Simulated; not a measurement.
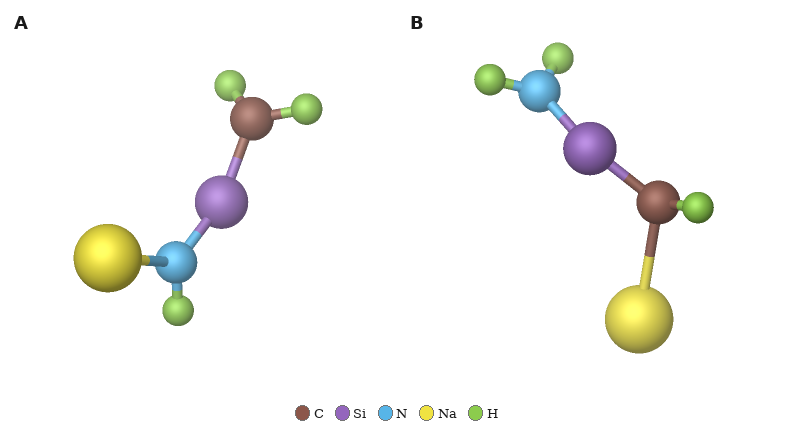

2 stationary structures of one formula. State: charge +1, singlet. Geometries: PBE0-D4/def2-TZVP. Electronic energies: RHF-CCSD(T) (frozen core)/def2-TZVPP, without zero-point energy. No frequency run is at hand to confirm each as a minimum. Each is one conformer, not always the lowest.

> Which is lowest in energy, and by how much?

A is lowest (Cs); B lies 55.3 kJ/mol above it (C1).

Give E(B) − E(A) in kJ/mol at these levels too: B3LYP-D4/def2-TZVPP; r2SCAN-D4/def2-TZVPP; PBE0-D4/def2-TZVPP; RHF-CCSD(T) (frozen core)/def2-TZVPP; PBE-D4/def2-TZVPP; PBE0-D4/def2-TZVP; ωB97M-V/def2-TZVPP.

```
                               level  E(B) − E(A) (kJ/mol)
                 B3LYP-D4/def2-TZVPP                 +65.5
                r2SCAN-D4/def2-TZVPP                 +66.4
                  PBE0-D4/def2-TZVPP                 +64.5
RHF-CCSD(T) (frozen core)/def2-TZVPP                 +55.3
                   PBE-D4/def2-TZVPP                 +62.0
                   PBE0-D4/def2-TZVP                 +65.6
                  ωB97M-V/def2-TZVPP                 +67.6
```

Cost: 14 timed runs behind this (inputs of 7 atoms) took 2.5 to 70 s of wall time each (median 6 s), on 2 threads of Arm Neoverse V1. Of these: PBE-D4/def2-TZVPP (2 runs), 2.5 to 3 s each; CCSD(T)/def2-TZVPP (2 runs), 66 to 70 s each. This isn't a like-for-like benchmark. The hosts were shared, so the times are rough. The program was a development build.
